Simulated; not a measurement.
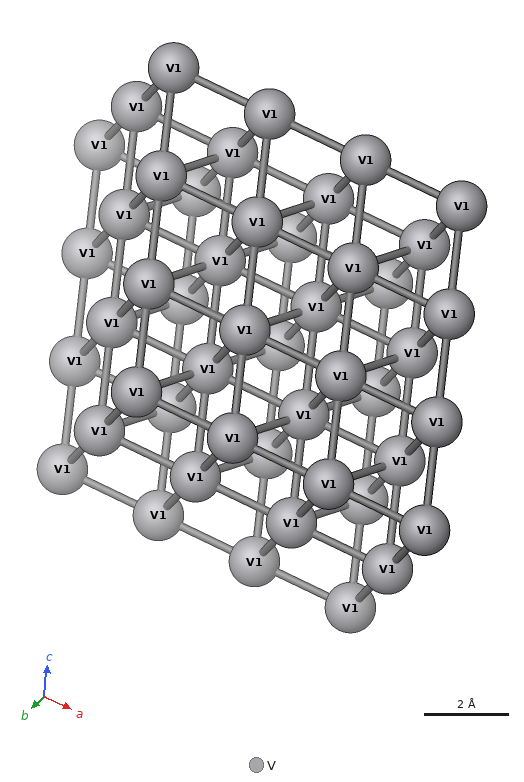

**Figure 1.** The input geometry (ball-and-stick view of the cell of the calculation, repeated 3 × 2 × 3, seen at an oblique angle; atoms are numbered from 1 in the order of the input). An atom can appear more than once, as a periodic image. Near neighbours in the periodic cell (some may lie outside the picture): V has 8 V at 2.62 Å.

# Single-point calculation of V

System: V (Im-3m, 1 atom in the cell).
Method: DFT PBE, scalar-relativistic, plane waves, PAW, spin-polarised.

It belongs to a series of runs on one base structure; here: states of the whole zone by energy, transport at constant relaxation time. Figures and captions count atoms from 1; the log counts them from 0 in places.

### What the program printed
```
Engine: dft, x86_64-unknown-linux-gnu
Pseudopotentials: kind: paw
Pseudopotential: V, paw, valence charge 13, recommended cutoff 420 eV (normal), V.paw
Functional definition: PBE
  parameter kappa = 0.804
  parameter beta = 0.06672455060314922
  exchange = pbe_x(kappa = kappa, mu = beta*pi^2/3)
  correlation = pbe_c(beta = beta)
Crystal: 1 atoms, lattice volume = 13.772 Å³
Basis set: ecut = 420 eV, 249 PW (Γ), exchange–correlation on 36×36×36 points (8 copies of the dense FFT grid, shifted against one another)
Bands: 11, of which v1, the nominal top of the filled ones, is band 7 counted from 1 (6 counted from 0)
Symmetry: 48 space group operations
Space group: Im-3m (ITA 229), of the structure as read, at distance tolerance 2.4e-5 Å
Magnetic group: BNS 229.140 (UNI 1642), of the structure as read, at distance tolerance 2.4e-5 Å
k-points: 145 of 4096
Non-local potential: V, projectors of the file, l = 0: 3, l = 1: 2, l = 2: 3, l = 3: 1
PAW form: soft (Blöchl's): semilocal exchange-correlation on the pseudo side does not see the compensation charge
PAW one-centre angular grid: V, 590 points (default); XC on 64 Gauss nodes
Initial density: read from a saved state, or passed on in memory by an earlier SCF of this step, an earlier step, the calling program or the single point that the run made first
Starting moments: Σ|m| = 0.05 μB on 1 of 1 site; this step starts from the density that it was given
Initial wavefunctions: pseudopotential atomic-orbital guess
Functional: x = pbe(κ = 0.804, μ = 0.2195149727645171), c = pbe(β = 0.06672455060314922)
iter 1 solved again at ethr=3.05e-9 eV; its pass at ethr=3.10e-3 eV (dr2=3.96e-7 eV) is discarded
SCF iter   1: F=—  HF=-2912.404835 eV  |F-HF|=—  |Δ(HF+E_count)|=         —  Δρ=6.48e-8 (↑5.95e-8 ↓6.48e-8)  dr2=4.09e-14  dr2_m=4.51e-13  M=0.000 μB ∫|m|=0.000 μB  β_m=0.30  ethr=3.05e-9  ⟨swp⟩=3.2  Hψ=24523  notcnv=0
eigensolver tolerance schedule: the retry pair's looser diagonalisation over-reported the residual by 9692252.61 of it (diagonalisation noise at an unbounded share of the residual, at the tolerance the schedule requests for it); recorded, not acted on — ethr = c·dr2/N_el stays at c = 1.0e-1
preconditioner: auto → none  [metal: Δε(μ)=0.014 eV  Ē_g=6.584 eV  σ=0.050 eV  W_gap=0.15  n_scr=0 (ndim 8)  ℏωp=22.4 eV  f_vac=0.000  D(μ)=2.39/eV (n_scr^D=42)]
SCF iter   2: F=-2912.404835 eV  HF=-2912.404835 eV  |F-HF|=0.00e0  |Δ(HF+E_count)|=  1.29e-10  Δρ=6.05e-8 (↑5.97e-8 ↓6.05e-8)  dr2=2.24e-14  dr2_m=4.42e-13  M=0.000 μB ∫|m|=0.000 μB  ethr=1.00e-12  ⟨swp⟩=2.7  Hψ=8239  notcnv=0
WARN: the starting moments were not kept: the SCF closed with an absolute magnetisation of 1.7e-5 μB, where they sum to 0.05 μB in size (1 site). That is at most 0.1 of that sum. Measured as dr2_m measures the in/out step, that magnetisation stands 1.5e-10 eV from none, at or under the dr2_threshold of 1.0e-7 eV: it is no larger than a step whose dr2_m would equal this threshold. The system may hold no moment; this SCF shows only that its start led to no more than that. This SCF took its magnetisation from a saved state (the deck's checkpoint.read, a session's seed or a resume), or from the single point or search that the run made first, and not from the starting moments. Where the run's atoms have moved since that state, how it is taken is a key of its own (checkpoint.density_extrapolation: follow_atoms, where typed, takes the whole of its magnetisation to them with its atoms, but for some exceptions; the density_extrapolation keyword of a session's seed is the same key). To be rid of a resumed run's state, run its deck in a fresh run directory. To be rid of the state of a single point that the run made first, give starting moments in the input or, where a deck that gives them still makes one, type scf.lower_state_search: off. To try another start, run it without that state.
SCF 1 converged in 2 iterations: F = -2912.404835 eV  dr2 = 2.24e-14
  greatest PAW one-centre occupation: 1.000 electrons in one spin orbital (limit 2), on the V atom at site 0 (counted from 0), in its partial waves of l = 0
NSCF: frozen V_eff on 8 k-points
SCF converged after 2 iterations
Magnetization: 0.0000 μB (6.5000 up, 6.5000 down)
Absolute magnetization: 0.0000 μB (∫|ρ↑−ρ↓|, with the PAW one-centre terms)
Spin contamination: 0.0000 ħ² per cell (⟨S²⟩ above its minimum at these occupations)
Per-site moments (μB) at R_I (Å): [(1.3847283435419286e-5, 1.0788510423088102)]
Free energy (F): -2912.404835 eV
Harris-Foulkes:  -2912.404835 eV  (|F-HF|=0.00e0)
Internal energy: -2912.401850 eV  (E = F + TS)
E sigma→0 (E₀):  -2912.403342 eV
Entropy (-TS):   -0.002985 eV (-2.985 meV/atom)
Fermi energy:    16.098434 eV
--- Per-component energies (eV) ---
  E_band       = -150.162867
  E_kinetic    = 335.771793
  E_local      = -909.051777  (includes V_loc(G=0)·N_el)
  E_nonlocal   = -45.768353
  E_hartree    = 415.759738
  E_xc         = -130.320423
  E_vxc        = -165.199235  (∫ρ·V_xc dr)
  E_paw        = -1112.531288  (= ΣΔE_a)
  E_vpaw       = -197.435039  (= ΣTr[D̂ρ^β])
  E_aug_tail   = 0.000271  (compensation charges beyond the density's cutoff)
  E_ewald      = -1466.261811
  E_smearing   = -0.002985  (= −TS)
  E_closure    = 0.000000  (closes the sum)
  Σ components = -2912.404835   (vs F -2912.404835, Δ=0.00e0)
--- Forces (eV/Å), atoms counted from 1 ---
  atom   1  V      0.00000000    -0.00000000     0.00000000
  max |Σ_I F_I| component: 9.73e-30 eV/Å
--- Stress (GPa, compression-positive) ---
       -3.857308      -0.000000      -0.000000
        0.000000      -3.857308      -0.000000
       -0.000000       0.000000      -3.857308
  P = ⅓ Tr σ = -3.8573 GPa (-38.573 kbar)
--- Band table (eV; the first three rows and the last of 290) ---
  k-point 0 ↑: bands = ["-47.6243", "-20.9561", "-20.9561", "-20.9561", "9.5636", "16.5086", "16.5086", "16.5086", "18.4669", "18.4669", "36.4692"]
  k-point 1 ↑: bands = ["-47.6175", "-20.9895", "-20.9664", "-20.9564", "9.7182", "16.4436", "16.4949", "16.6181", "18.3924", "18.4714", "36.1511"]
  k-point 2 ↑: bands = ["-47.5981", "-21.0839", "-20.9955", "-20.9570", "10.1662", "16.2627", "16.4285", "16.9380", "18.2321", "18.4874", "35.2299"]
  k-point 144 ↓: bands = ["-47.3177", "-21.5323", "-21.5323", "-21.5323", "13.2069", "13.2069", "19.7244", "19.7244", "19.7244", "26.1091", "26.1091"]
--- Löwdin populations: 1 site ---
  site symbol       q [e]    m [muB]
     0      V     12.8594     0.0000
  spilling = 0.010815 (of n_electrons = 13.000000)
```

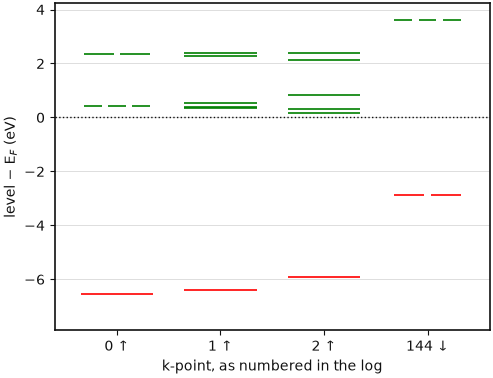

**Figure 2.** Kohn–Sham levels near the Fermi level (dotted) at the few k-points that the log prints; levels within 0.02 eV of each other stand side by side. The system is metallic on the full mesh.

The run was set up as follows.

### The input
```yaml
crystal:
  lattice:
    - [-1.5099998538, 1.5099998538, 1.5099998538]
    - [1.5099998538, -1.5099998538, 1.5099998538]
    - [1.5099998538, 1.5099998538, -1.5099998538]
  atoms:
    - { symbol: V, position: [0.0, 0.0, 0.0], spin: 0.05 }
basis:
  ecutwfc: 420
  ecutrho_ratio: 4
kpoints:
  mp_grid: { grid: [16, 16, 16] }
hamiltonian:
  xc: pbe
scf:
  occupations: { method: gaussian, width: 0.05 }
  lower_state_search: "off"
output:
  forces: true
  stress: true
  eigenvalues: true
  populations: true
  states_by_energy: { minimum_broadening: 0.05 }
magnetization:
  spin_polarized: true
checkpoint:
  read: start.run
  write: ck
  compress: false
  write_wavefunctions: false
  write_every: 100000
```

Run as:
```bash
dft run input.yaml --threads 4 --pin off --max-ram 9216MiB --backend cpu --events-out ev --progress --plain --runs-dir out
```

### Key numbers

| quantity | value |
| --- | --- |
| outcome | converged |
| space group (tolerance 0.01 Å) | Im-3m (229) |
| electrons treated | 13 |
| free energy | −2912.4048 eV |
| Fermi energy | 16.098 eV |
| gap on the k-point mesh | none (metallic) |
| net moment of the cell | 0.00 μB |
| integrated absolute moment | 0.00 μB |
| pressure | −3.86 GPa |
| largest force (length of the vector) | under 0.001 eV/Å |
| hardware | 4 threads of Intel Xeon @ 2.90GHz (Ice Lake), 192 GiB of memory available, shared host |
| wall time | 52 s (CPU time 3.2 min) |
| peak memory | 0.83 GiB |

### Notes

Warnings of the run: some starting moments were not kept; the state was not tested for a lower one.
